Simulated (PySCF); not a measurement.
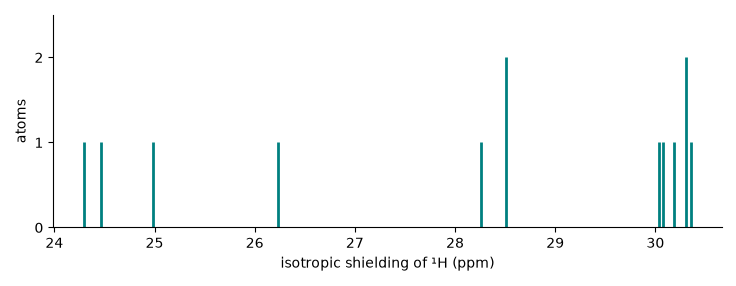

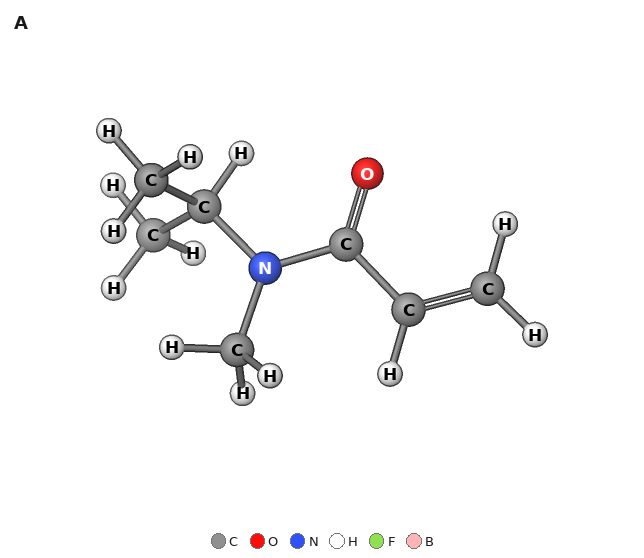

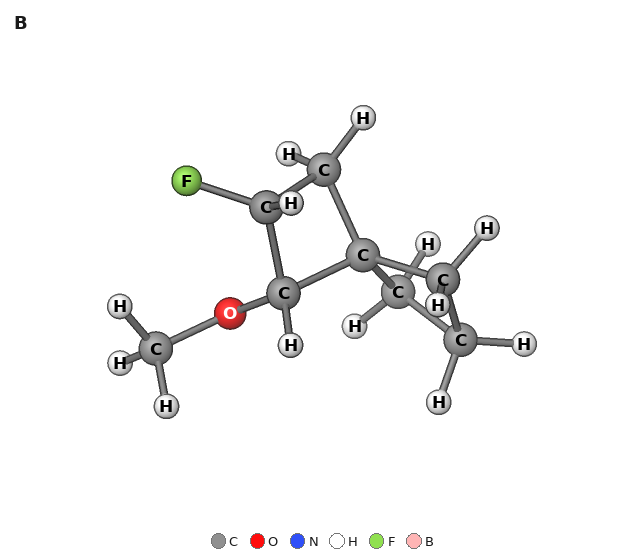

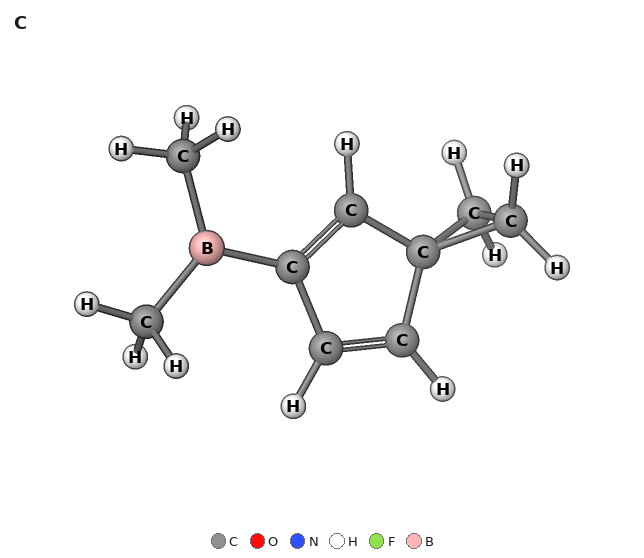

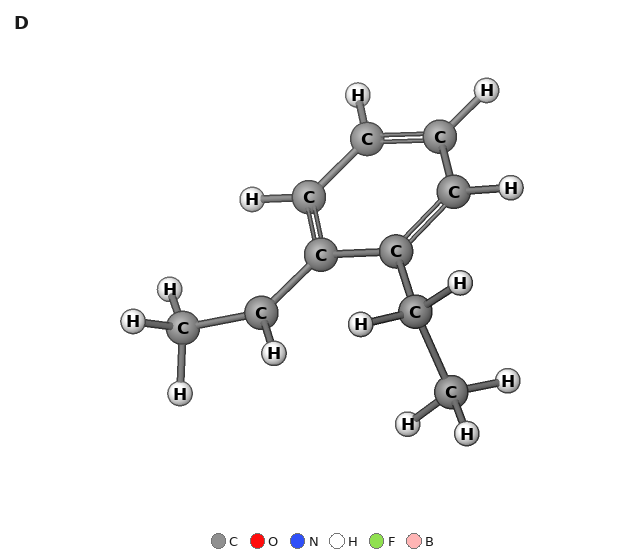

The sticks are computed shieldings of one of the molecules, for one fixed geometry (PBE0-D3(BJ)/def2-SVP) without averaging over rotations. Low shielding means a high chemical shift. Method: GIAO PBE0/pcSseg-1 NMR shielding, non-relativistic, IEF-PCM chloroform (PySCF 2.14.0).

Match the spectrum to a structure.

Answer. A, `C=CC(=O)N(C)C(C)C`. Its 13 H atoms give lines at 24.29, 24.46, 24.98, 26.23, 28.26, 28.51 (2 atoms), 30.03, 30.08, 30.19, 30.31 (2 atoms), 30.36 ppm.

Cost: 4 timed runs behind this (PBE0/pcSseg-1 NMR shielding; inputs of 22 to 23 atoms) took 97 s to 2.3 min of wall time each, on one thread (processor not recorded).
